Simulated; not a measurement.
Input file:

```
crystal:
  periodic: [false, false, false]
  atoms:
    - {symbol: Cu, position_ang: [-0.916982, -0.808633, -0.025452]}
    - {symbol: S, position_ang: [1.416447, -0.963953, 0.032723]}
    - {symbol: C, position_ang: [1.835884, -1.199106, -1.723149]}
    - {symbol: C, position_ang: [1.918089, 0.772465, 0.384623]}
    - {symbol: C, position_ang: [1.036178, 1.804321, -0.293660]}
    - {symbol: S, position_ang: [-0.762991, 1.524319, -0.018928]}
    - {symbol: C, position_ang: [-1.009721, 1.929035, 1.738870]}
    - {symbol: H, position_ang: [2.940984, -1.257922, -1.799097]}
    - {symbol: H, position_ang: [1.398472, -2.171870, -2.018133]}
    - {symbol: H, position_ang: [1.445950, -0.388970, -2.367865]}
    - {symbol: H, position_ang: [2.980591, 0.875938, 0.075968]}
    - {symbol: H, position_ang: [1.898307, 0.844193, 1.491431]}
    - {symbol: H, position_ang: [1.147030, 1.811476, -1.397378]}
    - {symbol: H, position_ang: [1.265649, 2.833269, 0.057762]}
    - {symbol: H, position_ang: [-0.282001, 1.422285, 2.400412]}
    - {symbol: H, position_ang: [-2.041475, 1.615101, 1.986638]}
    - {symbol: H, position_ang: [-0.928866, 3.030317, 1.843867]}
    - {symbol: O, position_ang: [-2.941580, -0.658535, 0.221159]}
    - {symbol: H, position_ang: [-3.551381, -0.124195, -0.328735]}
    - {symbol: H, position_ang: [-3.498831, -1.284950, 0.727625]}
    - {symbol: O, position_ang: [-1.025257, -2.821949, -0.342952]}
    - {symbol: H, position_ang: [-1.745169, -3.268997, -0.834453]}
    - {symbol: H, position_ang: [-0.579318, -3.513648, 0.188725]}
basis:
  gaussian: {orbitals: def2-TZVP, initial_orbitals: start.molden}
total_charge: 2
magnetization: {spin_polarized: true, initial_magnetization: 1}
hamiltonian: {xc: pbe0, dispersion: d4}
scf: {omitted_lower_state_checks: [starts]}
output: {forces: true, orbitals: {seedname: orbitals}}
```

Command:

```sh
dft run in.yaml --threads 4 --pin off --events-out ev --progress --plain --max-ram 9574MiB
```

Geometry: PBE-D4/def2-SVP; not at a stationary point (largest force 0.8 eV/Å).

Level of theory: UKS PBE0-D4/def2-TZVP.

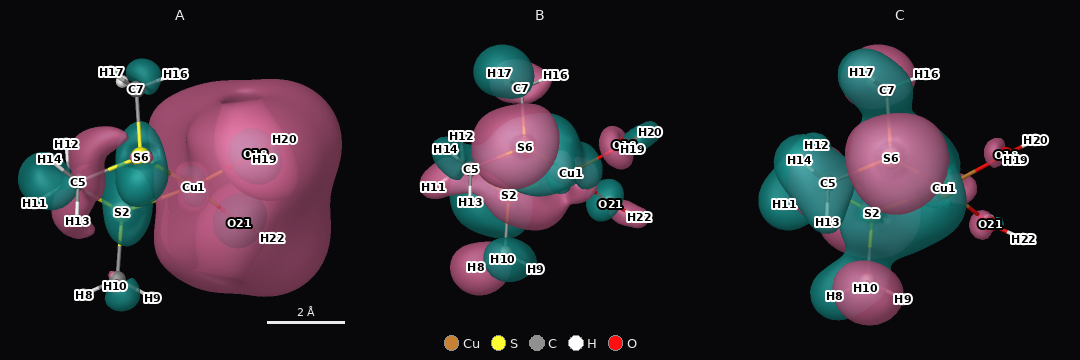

C$_{4}$H$_{14}$CuO$_{2}$S$_{2}$ (charge +2, doublet). Three frontier orbitals at ±0.05 Å⁻³ᐟ² (teal and pink are the two phases), in no order.

### Which picture is the HOMO−1, the HOMO and the LUMO? All are α orbitals.

C is the HOMO−1 (α) (−16.24 eV). It lies mainly on S2 (about 30 %), S6 (about 30 %), Cu1 (about 10 %), C4 (about 5 %) and C5 (about 5 %). B is the HOMO (α) (−15.22 eV). Its weight (Hirshfeld) is mainly on S2 (about 30 %), S6 (about 30 %) and Cu1 (about 15 %). A is the LUMO (α) (−8.25 eV). Its weight (Hirshfeld) is mainly on Cu1 (about 30 %), O18 (about 10 %), O21 (about 10 %), H20 (about 10 %), H22 (about 10 %) and H19 (about 5 %).

### What is the gap between the highest occupied and lowest empty α orbitals?

6.97 eV between the orbital energies.

Time and hardware: the PBE0-D4/def2-TZVP single point behind this (23 atoms in its input) took 57 s on 4 threads of Intel Xeon Platinum 8488C. The host was shared, and the program was a development build.
